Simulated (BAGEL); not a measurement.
# CH3AlF2S (SMILES C[S][Al]([F])[F]) at 4 levels

We compute a comparison of 4 runs (B3LYP/6-31G*, B3LYP/cc-pVDZ, PBE0/cc-pVDZ, RI-MP2/cc-pVDZ) of CH3AlF2S. 

The calculation is run with BAGEL 1.2.2.

30 further runs of the same task are left out: 30 set aside as unsound or not needed.

### Step 1. Starting point

CH3AlF2S: 8 atoms, total charge 0, spin state singlet. As SMILES, `C[S][Al]([F])[F]`. Geometry: relaxed at PBE0-D4/def2-TZVP.

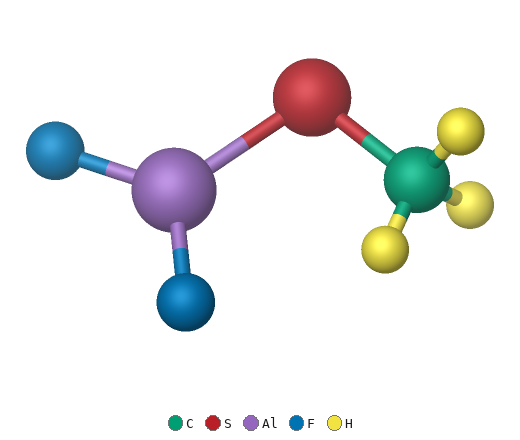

Viewed from a chosen angle; carbon teal, sulfur red, aluminium purple, fluorine blue, hydrogen yellow.

### Step 2. The energy at B3LYP/6-31G(d) (density fitting with qzvpp-jkfit, spherical functions) (run 1)

The input, input.json:

```json
{ "bagel" : [

{
  "title" : "molecule",
  "basis" : "6-31gs.json",
  "df_basis" : "qzvpp-jkfit",
  "angstrom" : "true",
  "geometry" : [
    { "atom" : "C", "xyz" : [   -0.685200,   -0.191000,    1.173500 ] },
    { "atom" : "S", "xyz" : [    0.485100,   -1.211200,    0.207700 ] },
    { "atom" : "Al", "xyz" : [    0.908100,    0.103300,   -1.431700 ] },
    { "atom" : "F", "xyz" : [    1.930400,   -0.347100,   -2.628200 ] },
    { "atom" : "F", "xyz" : [    0.210100,    1.587700,   -1.506300 ] },
    { "atom" : "H", "xyz" : [   -1.638200,   -0.714900,    1.221000 ] },
    { "atom" : "H", "xyz" : [   -0.283000,   -0.075000,    2.178400 ] },
    { "atom" : "H", "xyz" : [   -0.835000,    0.791100,    0.729900 ] }
  ]
},
{ "title" : "ks", "xc_func" : "b3lyp" },
{ "title" : "print", "file" : "orbitals.molden", "orbitals" : "true" }

]}
```

The basis set 6-31G* is read from a file made from the Basis Set Exchange's data (not shown).

Started as:

```console
BAGEL_NUM_THREADS=1 BAGEL input.json > input.out
```

The program printed:

```text
* using 1 threads per process

  ===============================================================
  ===============================================================

  *** Geometry ***

  { "atom" : "C", "xyz" : [     -1.294840,     -0.360938,      2.217594 ] },
  { "atom" : "S", "xyz" : [      0.916706,     -2.288836,      0.392496 ] },
  { "atom" : "Al", "xyz" : [      1.716060,      0.195209,     -2.705521 ] },
  { "atom" : "F", "xyz" : [      3.647927,     -0.655924,     -4.966578 ] },
  { "atom" : "F", "xyz" : [      0.397031,      3.000318,     -2.846494 ] },
  { "atom" : "H", "xyz" : [     -3.095749,     -1.350965,      2.307356 ] },
  { "atom" : "H", "xyz" : [     -0.534792,     -0.141729,      4.116579 ] },
  { "atom" : "H", "xyz" : [     -1.577921,      1.494962,      1.379311 ] },

  Number of auxiliary basis functions:      539

  Since a DF basis is specified, we compute 2- and 3-index integrals:
    o Being stored without compression. Storage requirement is 0.030 GB

  Number of basis functions:       84
  Number of electrons      :       56

    * METHOD: MOLECULE                             0.32

  *** Kohn-Sham DFT ***

    * Removing 14436 points whose weight is below 1.00e-10
    * Grid points: 104812

  === Nuclear Repulsion ===
   277.5319790367

       - DIIS with orbital gradients will be used.

  === KS iteration (b3lyp / 6-31gs.json) ===
      0       -846.03714307          0.11787061           0.46
      1       -747.74289601          0.18760676           0.52
      2       -742.56219838          0.16099596           0.44
      3       -817.41763068          0.13029832           0.44
      4       -856.93030706          0.11044541           0.44
      5       -872.25229154          0.08535200           0.43
      6       -873.49498202          0.08036888           0.44
      7       -855.93593600          0.11398077           0.43
      8       -875.94195415          0.06438573           0.43
      9       -853.01849775          0.17721717           0.48
     10       -879.35096949          0.03822141           0.47
     11       -880.10001810          0.02550214           0.44
     12       -880.34493848          0.00944836           0.43
     13       -880.39702061          0.00216821           0.43
     14       -880.39863361          0.00136034           0.42
     15       -880.39959249          0.00022389           0.43
     16       -880.39962572          0.00006388           0.43
     17       -880.39962786          0.00001476           0.43
     18       -880.39962791          0.00001345           0.44
     19       -880.39962800          0.00000280           0.43
     20       -880.39962800          0.00000113           0.43
     21       -880.39962800          0.00000087           0.43
     22       -880.39962800          0.00000015           0.43
     23       -880.39962800          0.00000004           0.42
     24       -880.39962800          0.00000002           0.43
     25       -880.39962800          0.00000001           0.43
     26       -880.39962800          0.00000000           0.45
    * SCF iteration converged.

    * Permanent dipole moment:
           (    0.500445,    -0.160120,    -0.621595) a.u.

    * METHOD: KS                                  12.47

    * METHOD: PRINT                                0.01

  ===============================================================
```

Run time: 14 s. Hardware: 1 thread of Intel Xeon Platinum 8488C (Sapphire Rapids), shared host; peak memory 0.45 GiB.

### Step 3. The energy at B3LYP/cc-pVDZ (density fitting with qzvpp-jkfit) (run 2)

The input, input.json:

```json
{ "bagel": [

{
  "title": "molecule",
  "basis": "cc-pvdz.json",
  "df_basis": "qzvpp-jkfit",
  "angstrom": "true",
  "geometry": [
    { "atom": "C", "xyz": [   -0.685200,   -0.191000,    1.173500 ] },
    { "atom": "S", "xyz": [    0.485100,   -1.211200,    0.207700 ] },
    { "atom": "Al", "xyz": [    0.908100,    0.103300,   -1.431700 ] },
    { "atom": "F", "xyz": [    1.930400,   -0.347100,   -2.628200 ] },
    { "atom": "F", "xyz": [    0.210100,    1.587700,   -1.506300 ] },
    { "atom": "H", "xyz": [   -1.638200,   -0.714900,    1.221000 ] },
    { "atom": "H", "xyz": [   -0.283000,   -0.075000,    2.178400 ] },
    { "atom": "H", "xyz": [   -0.835000,    0.791100,    0.729900 ] }
  ]
},
{
  "title": "ks",
  "xc_func": "b3lyp"
},
{
  "title": "print",
  "file": "orbitals.molden",
  "orbitals": "true"
}

]}
```

The basis set cc-pVDZ is read from a file made from the Basis Set Exchange's data (not shown).

Started as:

```console
BAGEL_NUM_THREADS=1 BAGEL input.json > input.out
```

The program printed:

```text
* using 1 threads per process

  ===============================================================
  ===============================================================

  *** Geometry ***

  { "atom" : "C", "xyz" : [     -1.294840,     -0.360938,      2.217594 ] },
  { "atom" : "S", "xyz" : [      0.916706,     -2.288836,      0.392496 ] },
  { "atom" : "Al", "xyz" : [      1.716060,      0.195209,     -2.705521 ] },
  { "atom" : "F", "xyz" : [      3.647927,     -0.655924,     -4.966578 ] },
  { "atom" : "F", "xyz" : [      0.397031,      3.000318,     -2.846494 ] },
  { "atom" : "H", "xyz" : [     -3.095749,     -1.350965,      2.307356 ] },
  { "atom" : "H", "xyz" : [     -0.534792,     -0.141729,      4.116579 ] },
  { "atom" : "H", "xyz" : [     -1.577921,      1.494962,      1.379311 ] },

  Number of auxiliary basis functions:      539

  Since a DF basis is specified, we compute 2- and 3-index integrals:
    o Being stored without compression. Storage requirement is 0.037 GB

  Number of basis functions:       93
  Number of electrons      :       56

    * METHOD: MOLECULE                             0.32

  *** Kohn-Sham DFT ***

    * Removing 14436 points whose weight is below 1.00e-10
    * Grid points: 104812

  === Nuclear Repulsion ===
   277.5319790367

       - DIIS with orbital gradients will be used.

  === KS iteration (b3lyp / cc-pvdz.json) ===
      0       -847.06602389          0.08658934           0.51
      1       -723.88782527          0.17105815           0.53
      2       -749.52197096          0.19796779           0.48
      3       -856.88491257          0.08942207           0.52
      4       -875.33658832          0.07706135           0.49
      5       -863.22810359          0.12922136           0.51
      6       -874.26453906          0.07866381           0.48
      7       -857.05100848          0.10727991           0.48
      8       -877.03358411          0.05547200           0.47
      9       -865.26938527          0.08064446           0.48
     10       -879.97629891          0.02567640           0.47
     11       -880.17817445          0.01698947           0.48
     12       -880.40139753          0.00662947           0.48
     13       -880.41457612          0.00522442           0.48
     14       -880.42888853          0.00356710           0.49
     15       -880.44040011          0.00027911           0.48
     16       -880.44045767          0.00010126           0.50
     17       -880.44046748          0.00004719           0.50
     18       -880.44046942          0.00000633           0.48
     19       -880.44046942          0.00000584           0.48
     20       -880.44046944          0.00000223           0.48
     21       -880.44046945          0.00000059           0.48
     22       -880.44046945          0.00000030           0.48
     23       -880.44046945          0.00000014           0.48
     24       -880.44046945          0.00000005           0.48
     25       -880.44046945          0.00000001           0.48
    * SCF iteration converged.

    * Permanent dipole moment:
           (    0.513453,    -0.022383,    -0.746482) a.u.

    * METHOD: KS                                  13.36

    * METHOD: PRINT                                0.01

  ===============================================================
```

Wall time 14 s (1 thread of Intel Xeon Platinum 8488C (Sapphire Rapids), shared host); peak memory 0.49 GiB.

Run 3 isn't shown in full; the table further down has it.

### Step 4. The energy at RI-MP2/cc-pVDZ (density fitting with qzvpp-jkfit) (run 4)

The input, job.json:

```json
{ "bagel": [

{
  "title": "molecule",
  "basis": "cc-pvdz.json",
  "df_basis": "qzvpp-jkfit",
  "angstrom": true,
  "geometry": [
    { "atom": "C", "xyz": [   -0.685200,   -0.191000,    1.173500 ] },
    { "atom": "S", "xyz": [    0.485100,   -1.211200,    0.207700 ] },
    { "atom": "Al", "xyz": [    0.908100,    0.103300,   -1.431700 ] },
    { "atom": "F", "xyz": [    1.930400,   -0.347100,   -2.628200 ] },
    { "atom": "F", "xyz": [    0.210100,    1.587700,   -1.506300 ] },
    { "atom": "H", "xyz": [   -1.638200,   -0.714900,    1.221000 ] },
    { "atom": "H", "xyz": [   -0.283000,   -0.075000,    2.178400 ] },
    { "atom": "H", "xyz": [   -0.835000,    0.791100,    0.729900 ] }
  ]
},
{
  "title": "hf",
  "charge": 0
},
{
  "title": "mp2",
  "charge": 0,
  "ncore": 13
}

]}
```

The basis set cc-pVDZ is read from a file made from the Basis Set Exchange's data (not shown).

Started as:

```console
BAGEL_NUM_THREADS=1 BAGEL job.json > job.out
```

The program printed:

```text
* using 1 threads per process

  ===============================================================
  ===============================================================

  *** Geometry ***

  { "atom" : "C", "xyz" : [     -1.294840,     -0.360938,      2.217594 ] },
  { "atom" : "S", "xyz" : [      0.916706,     -2.288836,      0.392496 ] },
  { "atom" : "Al", "xyz" : [      1.716060,      0.195209,     -2.705521 ] },
  { "atom" : "F", "xyz" : [      3.647927,     -0.655924,     -4.966578 ] },
  { "atom" : "F", "xyz" : [      0.397031,      3.000318,     -2.846494 ] },
  { "atom" : "H", "xyz" : [     -3.095749,     -1.350965,      2.307356 ] },
  { "atom" : "H", "xyz" : [     -0.534792,     -0.141729,      4.116579 ] },
  { "atom" : "H", "xyz" : [     -1.577921,      1.494962,      1.379311 ] },

  Number of auxiliary basis functions:      539

  Since a DF basis is specified, we compute 2- and 3-index integrals:
    o Being stored without compression. Storage requirement is 0.037 GB

  Number of basis functions:       93
  Number of electrons      :       56

    * METHOD: MOLECULE                             0.32

  *** RHF ***

  === Nuclear Repulsion ===
   277.5319790367

      * DIIS with orbital gradients will be used.

  === RHF iteration (cc-pvdz.json) ===
      0       -877.85076153          0.01577128           0.11
      1       -878.02886965          0.01029458           0.10
      2       -878.13658712          0.00116191           0.11
      3       -878.13827812          0.00030851           0.11
      4       -878.13837352          0.00008951           0.10
      5       -878.13838901          0.00002938           0.10
      6       -878.13839150          0.00000841           0.10
      7       -878.13839171          0.00000206           0.10
      8       -878.13839172          0.00000076           0.10
      9       -878.13839172          0.00000026           0.10
     10       -878.13839172          0.00000008           0.10
     11       -878.13839172          0.00000003           0.10
     12       -878.13839172          0.00000001           0.10
    * SCF iteration converged.

    * Permanent dipole moment:
           (    0.559395,    -0.055617,    -0.789281) a.u.

    * METHOD: HF                                   1.58

  *** RHF ***

  === Nuclear Repulsion ===
   277.5319790367

      * DIIS with orbital gradients will be used.

  === RHF iteration (cc-pvdz.json) ===
      0       -878.13839172          0.00000000           0.11
    * SCF iteration converged.

    * Permanent dipole moment:
           (    0.559394,    -0.055617,    -0.789281) a.u.

  === DF-MP2 calculation ===

    * freezing 13 orbitals
    * 3-index integral transformation done
    * assembly done

      MP2 correlation energy:   -0.7075680154      0.06

      MP2 total energy:       -878.8459597330

    * METHOD: MP2                                  0.28

  ===============================================================
```

Wall time 3.3 s (1 thread of Intel Xeon Platinum 8488C (Sapphire Rapids), shared host); peak memory 0.15 GiB.

### Step 5. The series

```tsv
run	level	frozen core orbitals	energy (Eh)	dipole moment (D)	HOMO energy (eV)	LUMO energy (eV)	wall time
1	B3LYP/6-31G* (density fitting with qzvpp-jkfit, spherical functions)	–	-880.399628	2.07	-7.22	-1.08	14 s
2	B3LYP/cc-pVDZ (density fitting with qzvpp-jkfit)	–	-880.440469	2.30	-7.31	-1.11	14 s
3	PBE0/cc-pVDZ (density fitting with qzvpp-jkfit)	–	-879.913660	2.36	-7.61	-0.86	13 s
4	RI-MP2/cc-pVDZ (density fitting with qzvpp-jkfit)	13	-878.845960	–	–	–	3.3 s
```

### Step 6. Summary of results

| quantity | value |
| --- | --- |
| run 4: total energy | -878.84596 Eh |
| run 4: correlation energy (13 core orbitals frozen) | -707.6 mEh |

Over runs 1, 2, 3 the dipole moment (its size) runs from 2.07 D (B3LYP/6-31G*) to 2.36 D (PBE0/cc-pVDZ). The two ends differ in method and basis. Over runs 1, 2, 3 the HOMO–LUMO gap runs from 6.14 eV (B3LYP/6-31G*) to 6.75 eV (PBE0/cc-pVDZ). Totals of different functionals can't be ranked against each other. All runs together took 44 s, the longest 14 s.
